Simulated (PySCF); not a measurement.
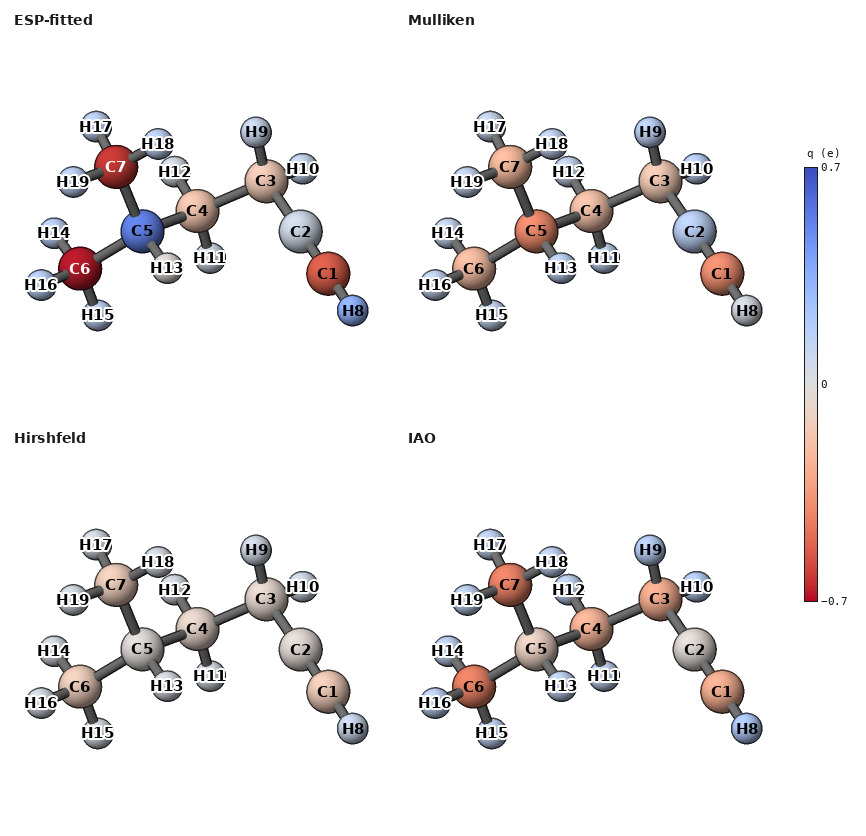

Atomic charges of one calculation by 4 schemes, on one colour scale. Computed geometry: GFN2-xTB optimisation. No frequency run is at hand to confirm it as a minimum. Computed with PBE0/pcSseg-1 (PySCF 2.14.0).

Which scheme gives the most polar picture (largest mean size of the charges)?

The ESP-fitted charges are the largest in size here, and the Hirshfeld charges the smallest.

On which atom do the schemes disagree most?

On C5 (from −0.39 to 0.52 e).

List the charges (e), one line for each set of equivalent atoms.

| atom | ESP-fitted | Mulliken | Hirshfeld | IAO |
| --- | --- | --- | --- | --- |
| C1 | −0.52 | −0.38 | −0.13 | −0.27 |
| C2 | 0.06 | 0.16 | −0.03 | −0.02 |
| C3 | −0.14 | −0.15 | −0.05 | −0.27 |
| C4 | −0.16 | −0.18 | −0.06 | −0.24 |
| C5 | 0.52 | −0.39 | −0.02 | −0.09 |
| C6 | −0.67 | −0.21 | −0.12 | −0.42 |
| C7 | −0.61 | −0.22 | −0.12 | −0.42 |
| H8 | 0.32 | 0.04 | 0.09 | 0.20 |
| H9 | 0.09 | 0.15 | 0.05 | 0.16 |
| H10 | 0.11 | 0.15 | 0.06 | 0.17 |
| H11 | 0.07 | 0.12 | 0.04 | 0.13 |
| H12 | 0.05 | 0.11 | 0.04 | 0.13 |
| H13 | −0.02 | 0.14 | 0.03 | 0.13 |
| H14 | 0.16 | 0.10 | 0.04 | 0.13 |
| H15 | 0.14 | 0.11 | 0.04 | 0.14 |
| H16 | 0.17 | 0.11 | 0.04 | 0.14 |
| H17 | 0.15 | 0.10 | 0.04 | 0.13 |
| H18 | 0.15 | 0.12 | 0.04 | 0.14 |
| H19 | 0.14 | 0.11 | 0.04 | 0.14 |

Timing: the PBE0/pcSseg-1 NMR shielding run behind this (19 atoms in its input) took 61 s of wall time on one thread (processor not recorded).
